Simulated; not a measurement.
# BiB (model cell, started as CsCl type): following an unstable mode

Which phase does BiB (model cell, started as CsCl type) fall into along its unstable mode, and how much energy does it gain?

Calculated with an electronic-structure code; DFT r2SCAN, scalar-relativistic, plane waves, PAW.

The structure was built from a prototype and need not be the compound's stable phase.

### Step 1. Set-up

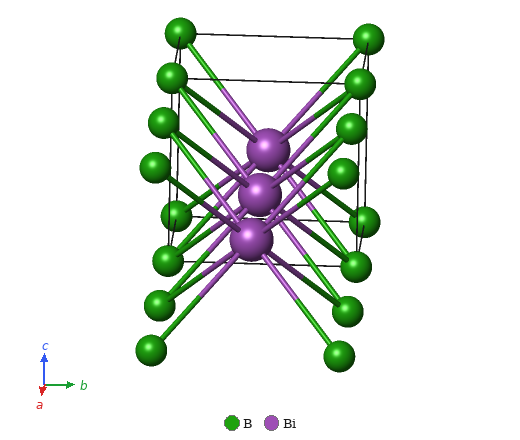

The starting structure, seen slightly off an axis (boron green, bismuth purple). 3×1×1 cells are drawn. Some periodic images of atoms are drawn too.

Coordinates:

```cif
data_structure
_symmetry_space_group_name_H-M 'P 1'
_symmetry_Int_Tables_number 1
_cell_length_a 3.3489
_cell_length_b 3.3489
_cell_length_c 3.3489
_cell_angle_alpha 90.000
_cell_angle_beta 90.000
_cell_angle_gamma 90.000
_cell_volume 37.56
loop_
_atom_site_label
_atom_site_type_symbol
_atom_site_fract_x
_atom_site_fract_y
_atom_site_fract_z
_atom_site_occupancy
B1 B 0.00000 0.00000 0.00000 1
Bi2 Bi 0.50000 0.50000 0.50000 1
```

### Step 2. Response at finite wavevector

The cell comes from relaxations at this level that are not shown. Stability and thermal properties need the whole zone. Linear response on a 4×4×4 q mesh gives force constants as far as a supercell of that size would.

Input file input.yaml:

```yaml
crystal:
  lattice:
    - [3.3489211864, 0.0, 0.0]
    - [0.0, 3.3489211864, 0.0]
    - [0.0, 0.0, 3.3489211864]
  atoms:
    - { symbol: B, position: [0.0, 0.0, 0.0] }
    - { symbol: Bi, position: [0.5, 0.5, 0.5] }
kpoints:
  mp_grid: { grid: [12, 12, 12] }
hamiltonian:
  xc: r2scan
scf:
  occupations: { method: methfessel_paxton, width: 0.2 }
output:
  eigenvalues: true
phonons:
  method: dfpt
  qmesh: [4, 4, 4]
  temperatures: { t_max: 1000, t_step: 50 }
  qpath:
    path:
      - [[0.0, 0.0, 0.0], [0.0, 0.5, 0.0], [0.5, 0.5, 0.0], [0.0, 0.0, 0.0], [0.5, 0.5, 0.5], [0.0, 0.5, 0.0]]
      - [[0.5, 0.5, 0.5], [0.5, 0.5, 0.0]]
    npoints: 10
```

On the command line:

```console
$ dft run input.yaml --threads 4 --pin off --max-ram 7168MiB --backend cpu --events-out ev --progress --plain --runs-dir out
```

Numbers of over 12 decimals in the logs are rounded to 6 here.

Log:

```text
Engine: dft, aarch64-unknown-linux-gnu
Pseudopotentials: kind: paw
Pseudopotential: B, paw, valence charge 3, recommended cutoff 500 eV (meta_gga), B.paw
Pseudopotential: Bi, paw, valence charge 15, recommended cutoff 500 eV (meta_gga), Bi.paw
Functional definition: r2SCAN
  parameter k0 = 0.174
  parameter k1 = 0.065
  parameter a1 = 4.9479
  exchange = r2scan_x(k0 = k0, k1 = k1, a1 = a1)
  correlation = r2scan_c
Crystal: 2 atoms, lattice volume = 37.559 Å³
Basis set: ecut = 500 eV, 949 PW (Γ), exchange–correlation on 125×125×125 points (125 copies of the dense FFT grid, shifted against one another)
Bands: 13, of which v1, the nominal top of the filled ones, is band 9 counted from 1 (8 counted from 0)
Symmetry: 48 space group operations
k-points: 196 of 1728 (irreducible under 8 space group operations, time reversal used)
Non-local potential: B, projectors of the file, l = 0: 2, l = 1: 2, l = 2: 1
Non-local potential: Bi, projectors of the file, l = 0: 2, l = 1: 2, l = 2: 2, l = 3: 2
PAW form: soft (Blöchl's): semilocal exchange-correlation on the pseudo side does not see the compensation charge
PAW frozen core: B, regenerated for the run's functional (the file was generated under x = pbe(κ = 0.804, μ = 0.219515), c = pbe(β = 0.066725))
PAW frozen core: Bi, regenerated for the run's functional (the file was generated under x = pbe(κ = 0.804, μ = 0.219515), c = pbe(β = 0.066725))
PAW one-centre angular grid: B, 302 points (default); XC on 160 Gauss nodes
PAW one-centre angular grid: Bi, 590 points (default); XC on 160 Gauss nodes
Initial density: superposition of atomic densities (neutral atoms: chi_scale 0, normalization atom), corrected by the library's trained network
Initial wavefunctions: pseudopotential atomic-orbital guess
Functional: x = r2scan, c = r2scan; τ floored in thin density (d = 2e-4 eV/Å³)
SCF iter   1: F=—  HF=-12564.174462 eV  |F-HF|=—  |Δ(HF+E_count)|=         —  Δρ=4.57e-3  dr2=1.08e-2  dr2_τ=8.09e-3  ethr=1.77e-3  ⟨swp⟩=4.9  Hψ=29674  notcnv=0  defer=8
automatic band count: the SCF goes on with 17 bands, as 13 were too few: the levels above may hold too much charge
preconditioner: auto → none  [metal: Δε(μ)=0.018 eV  Ē_g=24.255 eV  σ=0.200 eV  W_gap=0.08  n_scr=6 (ndim 8)  ℏωp=25.7 eV  f_vac=0.000  D(μ)=0.87/eV (n_scr^D=6)  sad-step TF]
SCF iter   2: F=—  HF=-12564.195208 eV  |F-HF|=—  |Δ(HF+E_count)|=   2.07e-2  S|Δr|=    0.00e0  Δρ=2.17e-3  dr2=2.00e-3  dr2_τ=6.51e-5  ethr=6.00e-5  ⟨swp⟩=2.1  Hψ=5986  notcnv=0  defer=36
SCF iter   3: F=—  HF=-12564.196113 eV  |F-HF|=—  |Δ(HF+E_count)|=   9.05e-4  S|Δr|=    0.00e0  Δρ=4.20e-4  dr2=3.70e-5  dr2_τ=2.42e-6  ethr=1.11e-5  ⟨swp⟩=2.7  Hψ=4375  notcnv=0  defer=36
SCF iter   4: F=—  HF=-12564.196177 eV  |F-HF|=—  |Δ(HF+E_count)|=   6.44e-5  S|Δr|=    0.00e0  Δρ=8.84e-5  dr2=2.35e-6  dr2_τ=9.93e-8  ethr=2.06e-7  ⟨swp⟩=2.9  Hψ=4644  notcnv=0  defer=36
SCF iter   5: F=—  HF=-12564.196190 eV  |F-HF|=—  |Δ(HF+E_count)|=   1.29e-5  S|Δr|=    0.00e0  Δρ=3.17e-5  dr2=2.59e-7  dr2_τ=1.07e-8  ethr=1.31e-8  ⟨swp⟩=2.0  Hψ=3651  notcnv=0  defer=36
SCF iter   6: F=—  HF=-12564.196183 eV  |F-HF|=—  |Δ(HF+E_count)|=   7.37e-6  S|Δr|=    0.00e0  Δρ=1.12e-5  dr2=4.34e-8  dr2_τ=6.12e-10  ethr=1.44e-9  ⟨swp⟩=2.0  Hψ=3650  notcnv=0  defer=36
SCF iter   7: F=—  HF=-12564.196183 eV  |F-HF|=—  |Δ(HF+E_count)|=   1.08e-7  S|Δr|=    0.00e0  Δρ=9.15e-7  dr2=2.39e-10  dr2_τ=1.16e-11  ethr=2.41e-10  ⟨swp⟩=2.3  Hψ=4001  notcnv=0  defer=36
SCF iter   8: F=-12564.196183 eV  HF=-12564.196183 eV  |F-HF|=3.64e-12  |Δ(HF+E_count)|=  1.09e-10  S|Δr|=    0.00e0  Δρ=1.28e-7  dr2=4.84e-12  dr2_τ=1.32e-13  ethr=1.00e-12  ⟨swp⟩=10.1  Hψ=21116  notcnv=0
SCF 1 converged in 8 iterations: F = -12564.196183 eV  dr2 = 4.84e-12
  greatest PAW one-centre occupation: 0.987 electrons in one spin orbital (limit 2), on the Bi atom at site 1 (counted from 0), in its partial waves of l = 2
Basis set: ecut = 500 eV, 949 PW (Γ), exchange–correlation on 100×100×100 points (64 copies of the dense FFT grid, shifted against one another)
k-points: 84 of 1728
Initial density: read from a saved state, or passed on in memory by an earlier SCF of this step, an earlier step, the calling program or the single point that the run made first
iter 1 solved again at ethr=5.47e-8 eV; its pass at ethr=3.10e-3 eV (dr2=9.84e-6 eV) is discarded
SCF iter   1: F=—  HF=-12564.196187 eV  |F-HF|=—  |Δ(HF+E_count)|=         —  Δρ=3.12e-7  dr2=3.95e-11  dr2_τ=1.84e-12  ethr=5.47e-8  ⟨swp⟩=3.9  Hψ=9293  notcnv=0
eigensolver tolerance schedule: the retry pair's looser diagonalisation over-reported the residual by 249363.38 of it (diagonalisation noise at an unbounded share of the residual, at the tolerance the schedule requests for it); recorded, not acted on — ethr = c·dr2/N_el stays at c = 1.0e-1
preconditioner: auto → none  [metal: Δε(μ)=0.014 eV  Ē_g=19.508 eV  σ=0.200 eV  W_gap=0.06  n_scr=6 (ndim 8)  ℏωp=25.7 eV  f_vac=0.000  D(μ)=0.95/eV (n_scr^D=6)]
SCF iter   2: F=—  HF=-12564.196181 eV  |F-HF|=—  |Δ(HF+E_count)|=   6.19e-6  S|Δr|=    0.00e0  Δρ=3.05e-7  dr2=4.32e-11  dr2_τ=3.33e-12  ethr=1.00e-12  ⟨swp⟩=3.9  Hψ=2865  notcnv=0
SCF iter   3: F=-12564.196181 eV  HF=-12564.196181 eV  |F-HF|=5.46e-12  |Δ(HF+E_count)|=  1.46e-11  S|Δr|=    0.00e0  Δρ=1.83e-7  dr2=9.59e-12  dr2_τ=4.52e-13  ethr=1.00e-12  ⟨swp⟩=3.1  Hψ=3725  notcnv=0
SCF 2 converged in 3 iterations: F = -12564.196181 eV  dr2 = 9.59e-12
phonons: the bands overlap, so this run is a metal and interpolates without the dipole-dipole term. If the crystal is really an insulator or semiconductor, its LO-TO splitting is missing
DFPT response loops at Γ: preconditioner auto → Kerker (q_TF=auto, 2.414 Å⁻¹) (partly filled bands, converged f_vac=0.000); β = 1.00, the filter's whole step (`scf.mixing.beta` (0.50) is not read by the response loops under this deck's `scf.mixing.preconditioner`; to damp them name `kerker` or `kerker_dos`, under which they read `scf.mixing.beta`, and type it under 1.00, their step now; both keys bind the ground state too); Broyden in place of MSR1
NSCF: frozen V_eff on 84 k-points
WARN: eigensolver did not converge in 7 slots of this pass, the one above among them; of largest residual over every band (k=22): 1 band(s) unlocked (lowest unlocked band 16, counted from 0; max residual 3.85e-4 eV among the unlocked bands, 3.85e-4 eV over every band); of lowest unlocked band (k=6): band 16
NSCF: frozen V_eff on 1176 k-points
DFPT response loops at q = (0, 0, 0.25) (fractional): mixed as the last ones told, above
NSCF: frozen V_eff on 686 k-points
DFPT response loops at q = (0, 0, -0.5) (fractional): mixed as the last ones told, above
NSCF: frozen V_eff on 2016 k-points
DFPT response loops at q = (0, 0.25, 0.25) (fractional): mixed as the last ones told, above
NSCF: frozen V_eff on 1176 k-points
DFPT response loops at q = (0, 0.25, -0.5) (fractional): mixed as the last ones told, above
NSCF: frozen V_eff on 686 k-points
DFPT response loops at q = (0, -0.5, -0.5) (fractional): mixed as the last ones told, above
NSCF: frozen V_eff on 1872 k-points
DFPT response loops at q = (0.25, 0.25, 0.25) (fractional): mixed as the last ones told, above
NSCF: frozen V_eff on 2016 k-points
DFPT response loops at q = (0.25, 0.25, -0.5) (fractional): mixed as the last ones told, above
NSCF: frozen V_eff on 1176 k-points
DFPT response loops at q = (0.25, -0.5, -0.5) (fractional): mixed as the last ones told, above
NSCF: frozen V_eff on 392 k-points
DFPT response loops at q = (-0.5, -0.5, -0.5) (fractional): mixed as the last ones told, above
SCF converged after 8 iterations
Stability not checked: this state was not tested for a lower state beside it, because cold or Methfessel-Paxton smearing, or corrected tetrahedra, fill the levels in a way that the test cannot read (fill_not_monotonic; see scf.lower_state_search)
Free energy (F): -12564.196183 eV
Harris-Foulkes:  -12564.196183 eV  (|F-HF|=3.64e-12)
Internal energy: -12564.197707 eV  (E = F + TS)
E sigma→0 (E₀):  -12564.196564 eV
Entropy (-TS):   0.001524 eV (0.762 meV/atom)
Fermi energy:    11.852442 eV
--- Per-component energies (eV) ---
  E_band       = -72.421354
  E_kinetic    = 338.785812
  E_local      = -1412.092964  (includes V_loc(G=0)·N_el)
  E_nonlocal   = 577.047856
  E_hartree    = 451.742022
  E_xc         = -169.254621
  E_vxc        = -193.423854  (∫ρ·V_xc dr)
  E_paw        = -10768.742338  (= ΣΔE_a)
  E_vpaw       = -298.731821  (= ΣTr[D̂ρ^β])
  E_aug_tail   = -0.000255  (compensation charges beyond the density's cutoff)
  E_vtau       = 12.509766  (kinetic-family band-sum trace: ∫τ·v_τ [+ j·A + Jᵃ·Aᵃ] dr)
  E_ewald      = -1582.540324
  E_core_change = 0.857105  (= ΣΔE_core)
  E_smearing   = 0.001524  (= −TS)
  E_closure    = 0.000000  (closes the sum)
  Σ components = -12564.196183   (vs F -12564.196183, Δ=0.00e0)
--- Band table (eV; the first three rows and the last of 196) ---
  k-point 0: bands = [... 5 lower, -2.9649, 9.1688, 11.0423, 11.0423, 11.0423, 18.0367, 18.0367, 20.1503, ... 4 higher]
  k-point 1: bands = [... 5 lower, -2.8714, 8.5398, 11.1481, 11.1481, 11.2949, 18.1070, 18.3558, 19.9140, ... 4 higher]
  k-point 2: bands = [... 5 lower, -2.5936, 7.2334, 11.4618, 11.4618, 11.7063, 18.2289, 18.3180, 19.2399, ... 4 higher]
  k-point 195: bands = [... 5 lower, 3.2675, 7.3300, 9.4988, 9.4988, 9.4988, 10.6263, 10.6263, 10.6263, ... 4 higher]
--- Phonons (Γ-DFPT): 2 representative perturbations + reference, on 196 of 1728 k-points (Σ response iterations 15) ---
  k mesh reduced under 8 symmetry operations, with k and −k counted as one. Each operation leaves every solved perturbation unchanged. A smaller set is not considered because the functional reads the kinetic-energy density
  ASR residual: 2.251e-4 → 0.000e0 eV/Å²; symmetrization residual: 1.545e-6 eV/Å²
  ASR residual per site (eV/Å²): 2.25e-4 1.82e-4
  Γ frequencies (cm⁻¹): -129.01 -129.01 -129.01 0.00 0.00 0.00
--- Phonons (arbitrary-q DFPT): 10 irreducible q on the 4×4×4 mesh ---
  q = [0.0000, 0.0000, 0.0000] (star 1, of the zone-centre solve; hermiticity 4.91e-6, symmetrization 5.97e-13): -129.01 -129.01 -129.01 0.00 0.00 0.00
  q = [0.0000, 0.0000, 0.2500] (star 6, 4 solved perturbations in 1848 linear systems a pass and spin channel, the states on 588 of 1728 k-point pairs; hermiticity 1.62e-6, symmetrization 9.05e-13): -142.60 -142.60 -64.97 -24.32 -24.32 92.17
  q = [0.0000, 0.0000, -0.5000] (star 3, 4 solved perturbations in 1078 linear systems a pass and spin channel, the states on 343 of 1728 k-point pairs; hermiticity 1.09e-12, symmetrization 5.40e-13): -35.49 -35.49 74.90 74.90 85.48 113.96
  q = [0.0000, 0.2500, 0.2500] (star 12, 4 solved perturbations in 3108 linear systems a pass and spin channel, the states on 1008 of 1728 k-point pairs; hermiticity 2.82e-6, symmetrization 3.20e-13): -151.64 -147.03 -43.43 -42.08 62.34 105.15
  q = [0.0000, 0.2500, -0.5000] (star 12, 6 solved perturbations on 588 of 1728 k-point pairs; hermiticity 5.84e-7, symmetrization 3.86e-14): -154.97 -107.99 -54.23 15.34 56.78 83.78
  q = [0.0000, -0.5000, -0.5000] (star 3, 4 solved perturbations in 1078 linear systems a pass and spin channel, the states on 343 of 1728 k-point pairs; hermiticity 1.46e-6, symmetrization 6.88e-13): -265.97 -206.03 -206.03 -73.99 86.95 86.95
  q = [0.2500, 0.2500, 0.2500] (star 8, 2 solved perturbations on 936 of 1728 k-point pairs; hermiticity 1.43e-6, symmetrization 2.39e-13): -120.75 -97.34 -97.34 61.79 61.79 79.76
  q = [0.2500, 0.2500, -0.5000] (star 12, 4 solved perturbations in 3108 linear systems a pass and spin channel, the states on 1008 of 1728 k-point pairs; hermiticity 8.07e-7, symmetrization 2.17e-12): -241.83 -92.35 49.51 55.99 87.16 120.43
  q = [0.2500, -0.5000, -0.5000] (star 6, 4 solved perturbations in 1848 linear systems a pass and spin channel, the states on 588 of 1728 k-point pairs; hermiticity 1.43e-6, symmetrization 7.18e-14): -162.59 -15.46 49.83 49.83 87.45 87.45
  q = [-0.5000, -0.5000, -0.5000] (star 1, 2 solved perturbations on 196 of 1728 k-point pairs; hermiticity 1.25e-12, symmetrization 5.45e-12): 97.27 97.27 97.27 244.36 244.36 244.36
  sum rule: each row above includes the acoustic sum rule's correction from the zone centre's row sums; it moved no ω² by more than (2.38 cm⁻¹)²
  mesh force constants: q→R imaginary residual 2.60e-18; ASR residual 2.251e-4 → 0.000e0 eV/Å²; symmetrization residual 2.220e-15 eV/Å²
  interpolated dispersion: 62 rows × 6 modes
  density of states and harmonic sums: on the 20×20×20 q-mesh, interpolated from the force constants of a 4×4×4 supercell (no non-analytic term)
  largest difference from the sums on the solved wave vectors: F 3.10e-2 eV, S 4.04e-5 and C_V 9.34e-6 eV/K
  zero-point energy: 0.014056 eV/cell   skipped modes (ω ≤ 0): 847, of them read as no rigid motion or as one in doubt: 844 (2.985e0 modes/cell left out, lowest -265.97 cm⁻¹)   left out of the sums: 4.98e-1 of the cell's modes: C_V's classical limit lies that fraction below 3 k_B per atom; for a crystal, a wire or a layer, F and S can be off by more, and a phonons.interpolated_qmesh denser along its periods is the remedy for the sampling
```

Wall time 22 min (4 threads of Arm Neoverse V1, shared host); peak memory 2.1 GiB; 87 min of CPU time.

Reading the cycles: dr2 is the Hartree energy of the density residual (eV), the measure of convergence; HF is the Harris–Foulkes estimate of the energy, which meets the free energy F at convergence.

This step gave:

```
volume per atom                                         : 18.78 Å³
gap on the k-mesh                                       : 0 eV
sum-rule residual before enforcement                    : 2.25e-4 eV/Å²
lowest frequency on the path                            : -266.0 cm⁻¹
point group                                             : m-3m
highest frequency on the path or at a solved wavevector : 244.4 cm⁻¹
highest optical mode at the zone centre (no LO-TO term) : -129.0 cm⁻¹
lowest optical zone-centre mode                         : -129.0 cm⁻¹
lowest mode on the q mesh (acoustic modes at Γ apart)   : -266.0 cm⁻¹
```

Frequencies (cm⁻¹) solved at each irreducible wavevector; negative means imaginary. Frequencies by wavevector, by row:

```csv
q in reciprocal lattice units,star,mode 1,mode 2,mode 3,mode 4,mode 5,mode 6
0 0 0,1,-129,-129,-129,0,0,0
0 0 0.25,6,-142.6,-142.6,-65,-24.3,-24.3,92.2
0 0 -0.5,3,-35.5,-35.5,74.9,74.9,85.5,114
0 0.25 0.25,12,-151.6,-147,-43.4,-42.1,62.3,105.2
0 0.25 -0.5,12,-155,-108,-54.2,15.3,56.8,83.8
0 -0.5 -0.5,3,-266,-206,-206,-74,87,87
0.25 0.25 0.25,8,-120.8,-97.3,-97.3,61.8,61.8,79.8
0.25 0.25 -0.5,12,-241.8,-92.3,49.5,56,87.2,120.4
0.25 -0.5 -0.5,6,-162.6,-15.5,49.8,49.8,87.5,87.5
-0.5 -0.5 -0.5,1,97.3,97.3,97.3,244.4,244.4,244.4
```

Interpolated from a 4×4×4 q mesh. The phonon branches at the labelled points (cm⁻¹):

```csv
point,branch 1,branch 2,branch 3,branch 4,branch 5,branch 6
Γ,-129,-129,-129,0,0,0
X,-36,-36,75,75,86,114
M,-266,-206,-206,-74,87,87
Γ,-129,-129,-129,0,0,0
R,97,97,97,244,244,244
X,-36,-36,75,75,86,114
jump to R,97,97,97,244,244,244
M,-266,-206,-206,-74,87,87
```

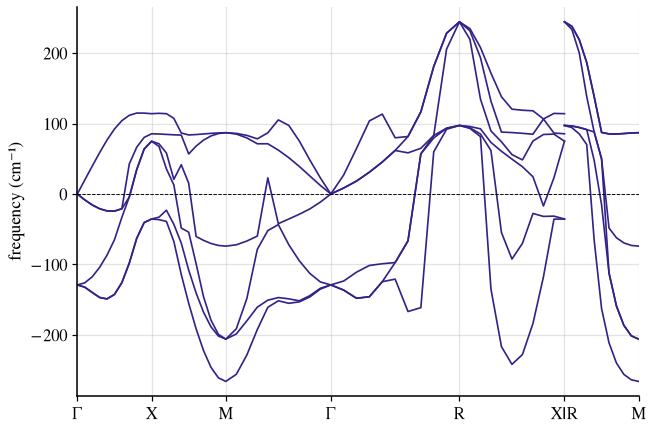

Phonon branches along the path.

Symmetry leaves 10 wavevectors to solve. The lowest mode among them, the acoustic zeros apart, lies at q = (0, -0.5, -0.5) and is imaginary, 266.0i cm⁻¹, so the energy falls along it.

### Step 3. The mode frozen in, largest atomic shift 0 Å

The mode followed lies at q = (0, -0.5, -0.5) with frequency 266.0i cm⁻¹, the softest among the wavevectors solved. At small amplitude the distorted cell has space group no. 129 by a symmetry search on the positions. The undistorted cell that holds it gives the zero of energy on the same k mesh.

System of this step: BiB (model cell, started as CsCl type). The structure is cubic, space group Pm-3m (No. 221). The conventional cell has a = 3.349 Å, b = 3.349 Å, c = 3.349 Å, α = 90.00°, β = 90.00°, γ = 90.00°. Nearest to B lie 8 Bi at 2.90 Å. Bi has 8 B at 2.90 Å nearest. Farther neighbours are not listed.

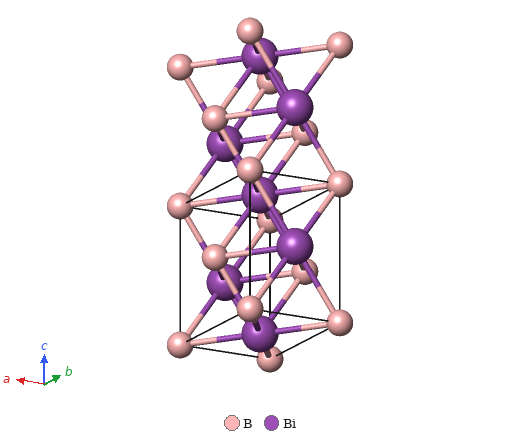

The cell of this step (boron pink, bismuth purple). 1×1×2 cells are drawn. Some periodic images of atoms are drawn too.

Input file input.yaml:

```yaml
crystal:
  lattice:
    - [-3.3489211864, 0.0, 0.0]
    - [0.0, -3.3489211864, -3.3489211864]
    - [0.0, -3.3489211864, 3.3489211864]
  atoms:
    - { symbol: B, position: [0.0, 0.0, 0.0] }
    - { symbol: B, position: [0.0, 0.5, 0.5] }
    - { symbol: Bi, position: [0.5, 0.0, 0.5] }
    - { symbol: Bi, position: [0.5, 0.5, 0.0] }
kpoints:
  mp_grid: { grid: [12, 10, 10] }
hamiltonian:
  xc: r2scan
scf:
  occupations: { method: methfessel_paxton, width: 0.2 }
output:
  forces: true
  stress: true
  eigenvalues: true
```

Log:

```text
[...]
Crystal: 4 atoms, lattice volume = 75.118 Å³
Basis set: ecut = 500 eV, 1901 PW (Γ), exchange–correlation on 100×144×144 points (64 copies of the dense FFT grid, shifted against one another)
Bands: 22, of which v1, the nominal top of the filled ones, is band 18 counted from 1 (17 counted from 0)
Symmetry: 32 space group operations
[...]
k-points: 147 of 1200
[...]
k-point 0: bands = [... 14 lower, 6.2075, 9.1732, 11.0452, 11.0452, 11.0456, 14.4240, 17.5045, 17.6318, ... 4 higher]
  k-point 1: bands = [... 14 lower, 7.2437, 8.7463, 10.8241, 11.1218, 11.4894, 14.3952, 17.3615, 17.4373, ... 4 higher]
  k-point 2: bands = [... 14 lower, 7.9666, 8.6022, 10.2595, 11.3475, 12.3148, 14.2577, 16.9445, 17.1026, ... 4 higher]
  k-point 146: bands = [... 14 lower, 6.2056, 6.2056, 6.2081, 6.2081, 14.4228, 14.4228, 17.5055, 17.5055, ... 4 higher]
[key lines of the parts left out:]
SCF converged after 6 iterations
Free energy (F): -25128.385497 eV
Fermi energy:    11.807127 eV
P = ⅓ Tr σ = 0.1649 GPa (1.649 kbar)
```

The job ended after 10 s (4 threads; peak memory 0.68 GiB; 40 s of CPU time).

This step gave:

```yaml
pressure: 0.1649 GPa
energy_from_the_undistorted_cell: 0 meV/atom
```

The run ends at a pressure of 0.16 GPa.

(Continued in part 2 of 3.)

[Logs are printed without paths, hosts, clocks, repeated set-up lines and the standing remarks that a program may print on its own settings, such as how far it seeks lower states.]

[Hosts, paths, dates, database ids (printed as entryN), source tags and the programs' standing remarks are cut or masked in the printed files.]
